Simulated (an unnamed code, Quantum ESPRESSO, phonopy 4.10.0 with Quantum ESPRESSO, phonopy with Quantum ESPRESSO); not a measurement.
# TlPbF3 (Pm-3m): converging finite-displacement phonons

Wanted: convergence of finite-displacement phonons of TlPbF3 (Pm-3m).

Program: Quantum ESPRESSO 7.5. Level of theory: DFT LDA, scalar-relativistic, plane waves, PseudoDojo norm-conserving pseudopotentials (first level). Results are calculated unless marked as measured.

The structure was built from a prototype and need not be the compound's stable phase.

### 1. Starting point

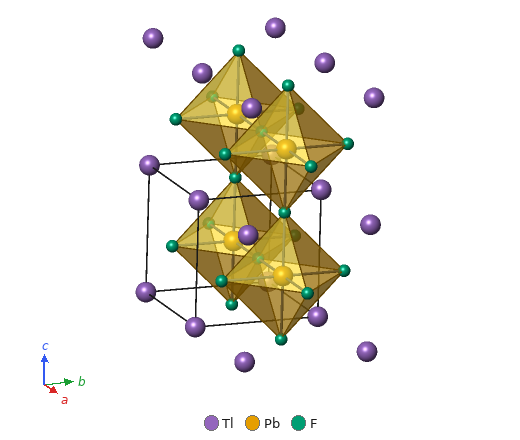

The starting structure, seen slightly off an axis (thallium purple, lead orange, fluorine teal). 2×1×2 cells are drawn. Some periodic images of atoms are drawn too.

As a file:

```cif
data_structure
_symmetry_space_group_name_H-M 'P 1'
_symmetry_Int_Tables_number 1
_cell_length_a 4.9392
_cell_length_b 4.9392
_cell_length_c 4.9392
_cell_angle_alpha 90.000
_cell_angle_beta 90.000
_cell_angle_gamma 90.000
_cell_volume 120.50
loop_
_atom_site_label
_atom_site_type_symbol
_atom_site_fract_x
_atom_site_fract_y
_atom_site_fract_z
_atom_site_occupancy
Tl1 Tl 0.00000 0.00000 0.00000 1
Pb2 Pb 0.50000 0.50000 0.50000 1
F3 F 0.50000 0.50000 0.00000 1
F4 F 0.50000 0.00000 0.50000 1
F5 F 0.00000 0.50000 0.50000 1
```

### 2. A first look

A cheap run with smearing and empty bands tells whether the crystal has a gap, which sets the smearing width and the k meshes later on.

This step: DFT LDA, scalar-relativistic, plane waves, PAW; PAW set soft_1 (unnamed code).

The input, input.yaml:

```yaml
crystal:
  lattice:
    - [4.9392, 0.0, 0.0]
    - [0.0, 4.9392, 0.0]
    - [0.0, 0.0, 4.9392]
  atoms:
    - { symbol: Tl, position: [0.0, 0.0, 0.0] }
    - { symbol: Pb, position: [0.5, 0.5, 0.5] }
    - { symbol: F, position: [0.5, 0.5, 0.0] }
    - { symbol: F, position: [0.5, 0.0, 0.5] }
    - { symbol: F, position: [0.0, 0.5, 0.5] }
kpoints:
  mp_grid: { grid: [4, 4, 4] }
hamiltonian:
  xc: lda
  pseudopotentials: { kind: paw, paw: { folder: soft_1 }, xc_functional: pbe }
scf:
  occupations: { method: gaussian, width: 0.1 }
output:
  forces: true
  stress: true
  eigenvalues: true
```

Run with:

```bash
$ dft run input.yaml --threads 4 --pin off --max-ram 9216MiB --backend cpu --events-out ev --progress --plain --runs-dir out
```

Numbers of over 12 decimals in the logs are rounded to 6 here.

Output:

```text
Engine: dft, x86_64-unknown-linux-gnu
Pseudopotentials: kind: paw
Pseudopotential: Tl, paw, valence charge 13, recommended cutoff 420 eV (normal), soft_1/Tl.paw
Pseudopotential: Pb, paw, valence charge 14, recommended cutoff 420 eV (normal), soft_1/Pb.paw
Pseudopotential: F, paw, valence charge 7, recommended cutoff 420 eV (normal), soft_1/F.paw
Functional definition: SPW92
  exchange = slater_x
  correlation = pw_c
Crystal: 5 atoms, lattice volume = 120.495 Å³
Basis set: ecut = 420 eV, 2373 PW (Γ)
Bands: 29, of which v1, the nominal top of the filled ones, is band 24 counted from 1 (23 counted from 0)
Symmetry: 48 space group operations
Space group: Pm-3m (ITA 221), of the structure as read, at distance tolerance 4.9e-5 Å
k-points: 10 of 64
Non-local potential: Tl, projectors of the file, l = 0: 2, l = 1: 2, l = 2: 2, l = 3: 1
Non-local potential: Pb, projectors of the file, l = 0: 2, l = 1: 2, l = 2: 2, l = 3: 1
[...]
--- Forces (eV/Å), atoms counted from 1 ---
  atom   1  Tl     0.00000000     0.00000000     0.00000000
  atom   2  Pb     0.00000000    -0.00000000     0.00000000
  atom   3  F      0.00000000    -0.00000000     0.00000000
  atom   4  F      0.00000000    -0.00000000    -0.00000000
  atom   5  F      0.00000000    -0.00000000    -0.00000000
  max |Σ_I F_I| component: 1.56e-28 eV/Å
--- Stress (GPa, compression-positive) ---
       -5.961502      -0.000000      -0.000000
       -0.000000      -5.961502       0.000000
        0.000000       0.000000      -5.961502
  P = ⅓ Tr σ = -5.9615 GPa (-59.615 kbar)
--- Band table (eV; the first three rows and the last of 10) ---
  k-point 0: bands = [... 20 lower, 0.7023, 0.7932, 0.7932, 0.7932, 7.6411, 7.6411, 7.6411, 10.7823, ... 1 higher]
  k-point 1: bands = [... 20 lower, 0.7733, 0.7849, 0.7849, 1.0891, 6.6587, 7.6575, 7.6575, 9.2195, ... 1 higher]
  k-point 2: bands = [... 20 lower, 0.7877, 0.7877, 1.0377, 1.9828, 5.9949, 7.6823, 7.6823, 7.9802, ... 1 higher]
  k-point 9: bands = [... 20 lower, 1.0472, 1.0472, 1.0472, 3.7623, 6.9328, 6.9328, 6.9328, 7.1310, ... 1 higher]
[key lines of the parts left out:]
SCF converged after 10 iterations
Free energy (F): -25134.301859 eV
Fermi energy:    4.751246 eV
```

The job ended after 1.7 s (4 threads of Intel Xeon at 2.50GHz (Skylake/Cascade Lake), shared host; peak memory 0.41 GiB).

Worked out from the results:

| Quantity | Value |
| --- | --- |
| pressure | -5.962 GPa |
| gap on the k-mesh | 1.987 eV |
| volume per atom | 24.10 Å³ |

A gap of 2.0 eV opens on this mesh, so the crystal is taken as an insulator; the start stands at -6.0 GPa.

### 3. Relaxing the cell, Quantum ESPRESSO LDA

A level has its own equilibrium cell, which is sought here. Plane waves with PseudoDojo NC potentials: the basis doesn't move with the atoms and converges with the cutoff.

This step: DFT LDA, scalar-relativistic, plane waves, PseudoDojo norm-conserving pseudopotentials (Quantum ESPRESSO 7.5).

The input, relax.py:

```python
import os
import numpy as np
from ase.io import read, write
from ase.calculators.espresso import Espresso, EspressoProfile
from ase.constraints import FixSymmetry
from ase.optimize import BFGS
from ase.filters import FrechetCellFilter

def calculator(label):
    return Espresso(profile=EspressoProfile(command='mpirun -n 4 pw.x -nk 4', pseudo_dir=os.path.abspath('pseudo')), directory=label,
                    pseudopotentials={'Tl': 'Tl.upf', 'Pb': 'Pb.upf', 'F': 'F.upf'}, kpts=(6, 6, 6),
                    input_data=dict(ecutwfc=88.0, ecutrho=352.0, occupations='smearing', smearing='gaussian', degauss=0.002, conv_thr=1e-10,
                                    mixing_beta=0.7, electron_maxstep=200, tprnfor=True, tstress=True))

atoms = read('POSCAR')
atoms.set_constraint(FixSymmetry(atoms, symprec=1e-3))
atoms.calc = calculator('relax')
opt = BFGS(FrechetCellFilter(atoms), trajectory='relax.traj')
if not opt.run(fmax=0.002, steps=80):
    raise RuntimeError('relaxation not converged')
print('cell', atoms.cell.cellpar().round(4), 'volume per atom', round(atoms.get_volume() / len(atoms), 4))
```

The input, POSCAR:

```
Tl Pb F 
 1.0000000000000000
     4.9391999999999996    0.0000000000000000    0.0000000000000000
     0.0000000000000000    4.9391999999999996    0.0000000000000000
     0.0000000000000000    0.0000000000000000    4.9391999999999996
 Tl  Pb  F  
   1   1   3
Direct
  0.0000000000000000  0.0000000000000000  0.0000000000000000
  0.5000000000000000  0.5000000000000000  0.5000000000000000
  0.5000000000000000  0.5000000000000000  0.0000000000000000
  0.5000000000000000  0.0000000000000000  0.5000000000000000
  0.0000000000000000  0.5000000000000000  0.5000000000000000
```

Run with:

```bash
$ python relax.py
```

Output:

```text
[clock times left out]
Step          Energy          fmax
BFGS:    0    -5571.353899        0.901819
BFGS:    1    -5571.388098        0.868395
BFGS:    2    -5571.730513        0.236895
BFGS:    3    -5571.750926        0.060820
BFGS:    4    -5571.752265        0.002931
BFGS:    5    -5571.752268        0.000038
cell [ 4.6765  4.6765  4.6765 90.     90.     90.    ] volume per atom 20.4544
```

Step by step:

```
step  energy less that of the first step (eV)  volume (Å³)
   1                                   0.0000       120.50
   2                                  -0.0342       119.57
   3                                  -0.3766       106.05
   4                                  -0.3970       101.38
   5                                  -0.3984       102.32
   6                                  -0.3984       102.27
```

```
conventional cell, symmetrised  before  after   change
                         a (Å)   4.939  4.676   -5.3 %
                         b (Å)   4.939  4.676   -5.3 %
                         c (Å)   4.939  4.676   -5.3 %
              volume (Å³/atom)   24.10  20.45  -15.1 %
```

Final coordinates:

```
CELL_PARAMETERS angstrom
4.67648 0.00000 0.00000
0.00000 4.67648 0.00000
0.00000 0.00000 4.67648
ATOMIC_POSITIONS crystal
Tl 0.00000 0.00000 0.00000
Pb 0.50000 0.50000 0.50000
F 0.50000 0.50000 0.00000
F 0.50000 0.00000 0.50000
F 0.00000 0.50000 0.50000
```

Worked out from the results:

* volume per atom: 20.45 Å³

The cutoff is raised for this step, since the stress converges more slowly than the forces and a low one would shrink the cell.

### 4. Forces on displaced atoms, shift 0.02 Å

At the zone centre all cells move alike, so single atoms of the unit cell are moved, by 0.02 Å along the few directions that symmetry leaves unlike.

The input, forces.py:

```python
import os
import numpy as np
from ase.io import read, write
from ase.calculators.espresso import Espresso, EspressoProfile
from glob import glob

def calculator(label):
    return Espresso(profile=EspressoProfile(command='mpirun -n 4 pw.x -nk 4', pseudo_dir=os.path.abspath('pseudo')), directory=label,
                    pseudopotentials={'Tl': 'Tl.upf', 'Pb': 'Pb.upf', 'F': 'F.upf'}, kpts=(6, 6, 6),
                    input_data=dict(ecutwfc=68.0, ecutrho=272.0, occupations='smearing', smearing='gaussian', degauss=0.002, conv_thr=1e-10,
                                    mixing_beta=0.7, electron_maxstep=200, tprnfor=True, tstress=False))

forces = []
for name in sorted(glob('POSCAR-*')):
    atoms = read(name, format='vasp')
    atoms.calc = calculator(name.replace('POSCAR', 'disp'))
    forces.append(atoms.get_forces())
    print(name, 'energy', round(atoms.get_potential_energy(), 6), 'eV  largest force', round(float(abs(forces[-1]).max()), 5), 'eV/A', flush=True)
np.save('forces.npy', np.array(forces))
```

The input, POSCAR:

```
Tl Pb F 
 1.0000000000000000
     4.6764811999999978    0.0000000000000000    0.0000000000000000
     0.0000000000000000    4.6764811999999978    0.0000000000000000
     0.0000000000000000    0.0000000000000000    4.6764811999999978
 Tl  Pb  F  
   1   1   3
Direct
  0.0000000000000000  0.0000000000000000  0.0000000000000000
  0.5000000000000000  0.5000000000000000  0.5000000000000000
  0.5000000000000000  0.5000000000000000  0.0000000000000000
  0.5000000000000000  0.0000000000000000  0.5000000000000000
  0.0000000000000000  0.5000000000000000  0.5000000000000000
```

The input, displace.py:

```python
import phonopy
from phonopy.interface.calculator import read_crystal_structure, write_supercells_with_displacements

cell, info = read_crystal_structure('POSCAR', interface_mode='vasp')
ph = phonopy.Phonopy(cell, supercell_matrix=[1, 1, 1], primitive_matrix='P')
ph.generate_displacements(distance=0.02)
write_supercells_with_displacements('vasp', ph.supercell, ph.supercells_with_displacements)
ph.save('phonopy_disp.yaml')
print(len(ph.supercells_with_displacements), 'displaced supercells of', len(ph.supercell), 'atoms')
```

Run with:

```bash
$ python displace.py
$ python forces.py
```

Output:

```text
POSCAR-001 energy -5571.652398 eV  largest force 0.01616 eV/A
POSCAR-002 energy -5571.651079 eV  largest force 0.12163 eV/A
POSCAR-003 energy -5571.651994 eV  largest force 0.06793 eV/A
```

The largest force components lie between 0.016 and 0.12 eV/Å.

### 5. From forces to phonons, shift 0.02 Å

Forces over shifts give the constants, symmetry fills in the rest, and the drift of the forces is removed so that the acoustic modes vanish at Γ.

The input, phonons.py:

```python
import numpy as np
import phonopy

ph = phonopy.load('phonopy_disp.yaml', produce_fc=False, is_nac=False)
f = np.load('forces.npy')
ph.forces = f - f.mean(axis=1, keepdims=True)
ph.produce_force_constants()
ph.symmetrize_force_constants()
ph.run_qpoints([[0, 0, 0]])
print('THz', np.round(ph.qpoints.frequencies[0], 3))
ph.set_irreps([0, 0, 0], degeneracy_tolerance=0.05)
ph.show_irreps()
```

Run with:

```bash
$ python phonons.py
```

Output:

```text
THz [-3.839 -3.839 -3.839 -2.997 -2.997 -2.997 -0.     0.     0.     0.855
  0.855  0.855  7.591  7.591  7.591]

-------------------------------
  Irreducible representations
-------------------------------
q-point: [0. 0. 0.]
Point group: m-3m
Point group at q-point: m-3m

Original rotation matrices:

     1         2         3         4         5         6
 --------  --------  --------  --------  --------  --------
  1  0  0  -1  0  0   0 -1  0   0  1  0  -1  0  0   1  0  0
  0  1  0   0 -1  0   1  0  0  -1  0  0   0 -1  0   0  1  0
  0  0  1   0  0 -1   0  0  1   0  0 -1   0  0  1   0  0 -1

     7         8         9        10        11        12
 --------  --------  --------  --------  --------  --------
  0  1  0   0 -1  0   1  0  0  -1  0  0   0 -1  0   0  1  0
 -1  0  0   1  0  0   0 -1  0   0  1  0  -1  0  0   1  0  0
  0  0  1   0  0 -1   0  0 -1   0  0  1   0  0 -1   0  0  1

    13        14        15        16        17        18
 --------  --------  --------  --------  --------  --------
 -1  0  0   1  0  0   0  1  0   0 -1  0   0  0  1   0  0 -1
  0  1  0   0 -1  0   1  0  0  -1  0  0   1  0  0  -1  0  0
  0  0 -1   0  0  1   0  0 -1   0  0  1   0  1  0   0 -1  0

    19        20        21        22        23        24
 --------  --------  --------  --------  --------  --------
  0  0  1   0  0 -1   0  0  1   0  0 -1   0  0  1   0  0 -1
  0 -1  0   0  1  0  -1  0  0   1  0  0   0  1  0   0 -1  0
  1  0  0  -1  0  0   0 -1  0   0  1  0  -1  0  0   1  0  0

    25        26        27        28        29        30
 --------  --------  --------  --------  --------  --------
  0  0 -1   0  0  1   0  0 -1   0  0  1   0  0 -1   0  0  1
  1  0  0  -1  0  0   0 -1  0   0  1  0  -1  0  0   1  0  0
  0 -1  0   0  1  0  -1  0  0   1  0  0   0  1  0   0 -1  0

    31        32        33        34        35        36
 --------  --------  --------  --------  --------  --------
  0  0 -1   0  0  1   0  1  0   0 -1  0   1  0  0  -1  0  0
[...]
37        38        39        40        41        42
 --------  --------  --------  --------  --------  --------
[...]
43        44        45        46        47        48
 --------  --------  --------  --------  --------  --------
[...]
Transformation matrix:

 1.000  0.000  0.000
 0.000  1.000  0.000
 0.000  0.000  1.000

Rotation matrices after transformation matrix:

     E         i        C4        S4       C4^2       sgh
 --------  --------  --------  --------  --------  --------
[...]
C4        S4       C4^2       sgh       C2        sgd
 --------  --------  --------  --------  --------  --------
[...]
C4^2       sgh       C2        sgd       C3        S6
 --------  --------  --------  --------  --------  --------
[...]
C2        sgd       C3        S6        C4        S4
 --------  --------  --------  --------  --------  --------
[...]
C3        S6        C2        sgd       C3        S6
 --------  --------  --------  --------  --------  --------
[...]
C4        S4        C3        S6        C4        S4
 --------  --------  --------  --------  --------  --------
[...]
0  1  0   0 -1  0   0  0  1   0  0 -1   0  0  1   0  0 -1
  1  0  0  -1  0  0   1  0  0  -1  0  0   0 -1  0   0  1  0

    C3        S6        C2        sgd       C3        S6
 --------  --------  --------  --------  --------  --------
  0 -1  0   0  1  0  -1  0  0   1  0  0   0 -1  0   0  1  0
  0  0  1   0  0 -1   0  0  1   0  0 -1   0  0 -1   0  0  1
 -1  0  0   1  0  0   0  1  0   0 -1  0   1  0  0  -1  0  0

    C2        sgd       C3        S6        C4        S4
 --------  --------  --------  --------  --------  --------
 -1  0  0   1  0  0   0  1  0   0 -1  0   1  0  0  -1  0  0
  0  0 -1   0  0  1   0  0 -1   0  0  1   0  0 -1   0  0  1
  0 -1  0   0  1  0  -1  0  0   1  0  0   0  1  0   0 -1  0

Character table:

  1 (  -3.839): T1u
    ( 3,   0.0) ( 3, 180.0) ( 1,   0.0) ( 1, 180.0) ( 1, 180.0) ( 1,   0.0)
    ( 1,   0.0) ( 1, 180.0) ( 1, 180.0) ( 1,   0.0) ( 1, 180.0) ( 1,   0.0)
    ( 1, 180.0) ( 1,   0.0) ( 1, 180.0) ( 1,   0.0) ( 0,   0.0) ( 0,   0.0)
    ( 1, 180.0) ( 1,   0.0) ( 0,   0.0) ( 0,   0.0) ( 1,   0.0) ( 1, 180.0)
    ( 0,   0.0) ( 0,   0.0) ( 1, 180.0) ( 1,   0.0) ( 0,   0.0) ( 0,   0.0)
    ( 1,   0.0) ( 1, 180.0) ( 0,   0.0) ( 0,   0.0) ( 1,   0.0) ( 1, 180.0)
    ( 0,   0.0) ( 0,   0.0) ( 1, 180.0) ( 1,   0.0) ( 0,   0.0) ( 0,   0.0)
    ( 1, 180.0) ( 1,   0.0) ( 0,   0.0) ( 0,   0.0) ( 1,   0.0) ( 1, 180.0)

  4 (  -2.997): T2u
    ( 3,   0.0) ( 3, 180.0) ( 1, 180.0) ( 1,   0.0) ( 1, 180.0) ( 1,   0.0)
    ( 1, 180.0) ( 1,   0.0) ( 1, 180.0) ( 1,   0.0) ( 1,   0.0) ( 1, 180.0)
    ( 1, 180.0) ( 1,   0.0) ( 1,   0.0) ( 1, 180.0) ( 0,   0.0) ( 0,   0.0)
    ( 1,   0.0) ( 1, 180.0) ( 0,   0.0) ( 0,   0.0) ( 1, 180.0) ( 1,   0.0)
    ( 0,   0.0) ( 0,   0.0) ( 1,   0.0) ( 1, 180.0) ( 0,   0.0) ( 0,   0.0)
    ( 1, 180.0) ( 1,   0.0) ( 0,   0.0) ( 0,   0.0) ( 1, 180.0) ( 1,   0.0)
    ( 0,   0.0) ( 0,   0.0) ( 1,   0.0) ( 1, 180.0) ( 0,   0.0) ( 0,   0.0)
    ( 1,   0.0) ( 1, 180.0) ( 0,   0.0) ( 0,   0.0) ( 1, 180.0) ( 1,   0.0)

  7 (  -0.000): T1u
[...]
10 (   0.855): T1u
[...]
13 (   7.591): T1u
    ( 3,   0.0) ( 3, 180.0) ( 1,   0.0) ( 1, 180.0) ( 1, 180.0) ( 1,   0.0)
    ( 1,   0.0) ( 1, 180.0) ( 1, 180.0) ( 1,   0.0) ( 1, 180.0) ( 1,   0.0)
    ( 1, 180.0) ( 1,   0.0) ( 1, 180.0) ( 1,   0.0) ( 0,   0.0) ( 0,   0.0)
    ( 1, 180.0) ( 1,   0.0) ( 0,   0.0) ( 0,   0.0) ( 1,   0.0) ( 1, 180.0)
    ( 0,   0.0) ( 0,   0.0) ( 1, 180.0) ( 1,   0.0) ( 0,   0.0) ( 0,   0.0)
    ( 1,   0.0) ( 1, 180.0) ( 0,   0.0) ( 0,   0.0) ( 1,   0.0) ( 1, 180.0)
    ( 0,   0.0) ( 0,   0.0) ( 1, 180.0) ( 1,   0.0) ( 0,   0.0) ( 0,   0.0)
    ( 1, 180.0) ( 1,   0.0) ( 0,   0.0) ( 0,   0.0) ( 1,   0.0) ( 1, 180.0)
```

Worked out from the results:

```yaml
highest_optical_zone_centre_mode_no_lo_to_term: 253.2 cm⁻¹
lowest_optical_zone_centre_mode: -128.1 cm⁻¹
```

No LO-TO term; unit eigenvectors of the mass-weighted matrix. The modes at Γ (shares of kinetic energy by element, %) (negative means imaginary):

```
mode  frequency (cm⁻¹)  symmetry  Tl %  Pb %  F %
   1            -128.1       T1u     7     1   92
   2            -128.1       T1u     7     1   92
   3            -128.1       T1u     7     1   92
   4            -100.0       T2u     0     0  100
   5            -100.0       T2u     0     0  100
   6            -100.0       T2u     0     0  100
   7               0.0       T1u    44    44   12
   8               0.0       T1u    44    44   12
   9               0.0       T1u    44    44   12
  10              28.5       T1u    50    43    8
  11              28.5       T1u    50    43    8
  12              28.5       T1u    50    43    8
  13             253.2       T1u     0    12   88
  14             253.2       T1u     0    12   88
  15             253.2       T1u     0    12   88
```

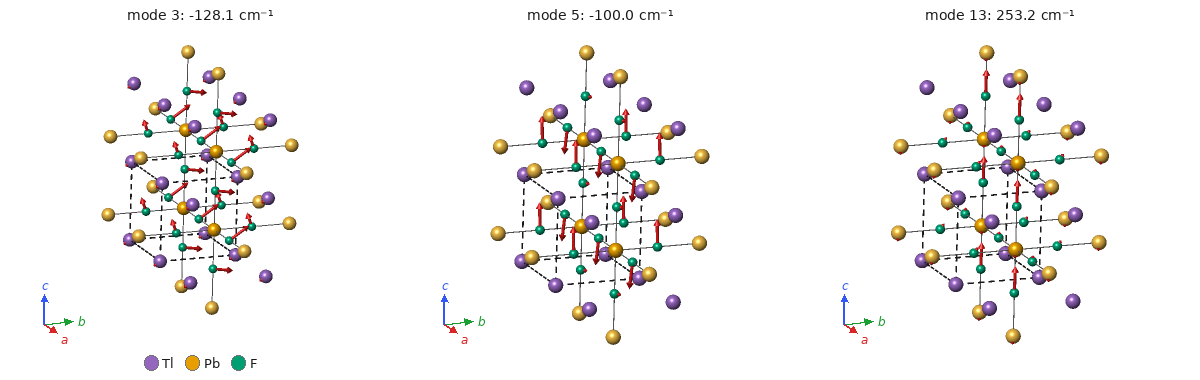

Displacement patterns of modes 3, 5 and 13 at Γ; arrows are exaggerated. 2×1×2 cells are drawn. Some periodic images of atoms are drawn too.

The lowest optical mode at Γ is imaginary, 128i cm⁻¹.

### 6. Forces on displaced atoms, shift 0.001 Å

A small shift can drown in the noise of the forces and a large one picks up anharmonic terms, so the shift is scanned.

forces.py is that of step 4.

POSCAR is that of step 4.

displace.py: that of step 4 with these lines changed.

```diff
@@ -5,3 +5,3 @@
 ph = phonopy.Phonopy(cell, supercell_matrix=[1, 1, 1], primitive_matrix='P')
-ph.generate_displacements(distance=0.02)
+ph.generate_displacements(distance=0.001)
 write_supercells_with_displacements('vasp', ph.supercell, ph.supercells_with_displacements)
```

Run with:

```bash
$ python displace.py
$ python forces.py
```

Output:

```text
POSCAR-001 energy -5571.652295 eV  largest force 0.00082 eV/A
POSCAR-002 energy -5571.652292 eV  largest force 0.00603 eV/A
POSCAR-003 energy -5571.652294 eV  largest force 0.00339 eV/A
```

The largest force components lie between 8.2e-4 and 0.0060 eV/Å; forces this small want a tight SCF.

[end of part 1 of 3]

[Host names and launcher messages were left out of these logs when they were recorded.]

[Logs are printed without paths, hosts, clocks, repeated set-up lines and the standing remarks that a program may print on its own settings, such as how far it seeks lower states.]

[Hosts, paths, dates, database ids (printed as entryN), source tags and the programs' standing remarks are cut or masked in the printed files.]
